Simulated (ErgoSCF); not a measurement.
# UPBE0/STO-3G run of GeH3 (SMILES [GeH3])

Aim: the vertical doublet–quartet gap of GeH3 at UPBE0/STO-3G, from 2 runs. 

The results are computed with ErgoSCF 3.8.

5 further runs of the same task are left out: 5 set aside as unsound or not needed.

## Step 1: The system as given

GeH3 has 4 atoms, charge 0, and is taken as a doublet. SMILES: `[GeH3]`. Geometry: relaxed at PBE0-D4/def2-TZVP.

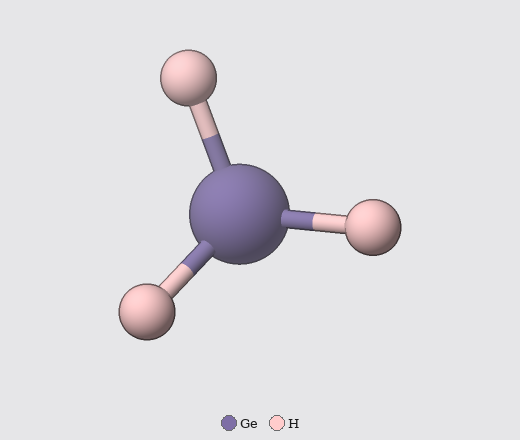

Viewed from a chosen angle; germanium purple, hydrogen pink.

## Step 2: A single-point energy at UPBE0/STO-3G

The input, input.xyz:

```xyz
4

Ge     0.214600    -0.125900    -0.249400
H      1.055000     0.109600     1.018300
H     -0.882800    -1.175900    -0.000100
H     -0.386800     1.192200    -0.768800
```

The input, ergo.in:

```
# GeH3
set_nthreads("env")
scf.max_number_of_iterations = 150
scf.output_mulliken_pop = 1
XC.type = "Turbo"
spin_polarization = 1
tmpdir = "."
basis = "STO-3G"
scf.convergence_threshold = 1e-06
molecule "input.xyz"
run "PBE0"
```

Run with:

```console
ergo < ergo.in
```

Standard output (excerpt; [...] marks lines left out):

```text
[...]
INDF Weighted mixed functional:
[...]
INSC Energy   1 =      -1982.13209377070
[...]
INDE PURIFICATION CONVERGED after 20 iterations
[...]
INDE PURIFICATION CONVERGED after 40 iterations
[...]
INDE PURIFICATION CONVERGED after 27 iterations
[...]
INDE E(LUMO) - E(HOMO) <=          0.23506857423 =          6.39654179834 eV
[...]
INSC Energy  14 =      -2054.55925301577  ( diff     -0.000000002594788 )
[...]
RESC CONVERGED after  14 iterations.
RESC FINAL ENERGY:      -2054.55925301577
RESC FINAL <S2> =          0.75137519118
[...]
INSC SCF: dipole_moment_x [atomic units] =       0.02704616
INSC SCF: dipole_moment_y [atomic units] =      -0.01587231
INSC SCF: dipole_moment_z [atomic units] =      -0.03143783
[...]
```

Wall time 2.6 s (1 thread of Arm Neoverse V2, shared host).

## Step 3: The quartet at the same level

The input, molecule.xyz:

```xyz
4

Ge     0.214600    -0.125900    -0.249400
H      1.055000     0.109600     1.018300
H     -0.882800    -1.175900    -0.000100
H     -0.386800     1.192200    -0.768800
```

The input, input.ego:

```
set_nthreads(1)
molecule "molecule.xyz"
spin_polarization = 3
basis = "STO-3G"
XC.type = "Turbo"
scf.output_mulliken_pop = 1
scf.convergence_threshold = 1e-06
scf.max_number_of_iterations = 150
tmpdir = "."
run "PBE0"
```

Run with:

```console
ergo < input.ego
```

Standard output (excerpt; [...] marks lines left out):

```text
[...]
INDF Weighted mixed functional:
[...]
INSC Energy   1 =      -1982.29542311657
[...]
INDE PURIFICATION CONVERGED after 74 iterations
[...]
INDE PURIFICATION CONVERGED after 83 iterations
[...]
INDE PURIFICATION CONVERGED after 31 iterations
[...]
INDE E(LUMO) - E(HOMO) <=          0.18573795950 =          5.05418738078 eV
[...]
INSC Energy  23 =      -2054.14888130045  ( diff      0.000000000020009 )
[...]
RESC CONVERGED after  23 iterations.
RESC FINAL ENERGY:      -2054.14888130045
RESC FINAL <S2> =          3.75116871638
[...]
INSC SCF: dipole_moment_x [atomic units] =       0.36851597
INSC SCF: dipole_moment_y [atomic units] =       0.15064513
INSC SCF: dipole_moment_z [atomic units] =      -0.20599813
[...]
```

Run time: 4.2 s. Hardware: 1 thread of Arm Neoverse V2, shared host.

## Step 4: Results

At UPBE0/STO-3G:

| quantity | value |
| --- | --- |
| doublet: total energy | -2054.55925 Eh |
| doublet: dipole moment | 0.11 D |
| doublet: ⟨S²⟩ | 0.751 |
| quartet: total energy | -2054.14888 Eh |
| quartet: dipole moment | 1.14 D |
| quartet: ⟨S²⟩ | 3.751 |
| vertical energy of the quartet above the doublet | 11.167 eV |

At this shape the quartet lies 11.17 eV (258 kcal/mol) above the doublet. In a minimal basis such a difference can be off by several eV, whatever the method. Mulliken charges (quartet) run from -0.12 on H3 to +0.22 on Ge1.
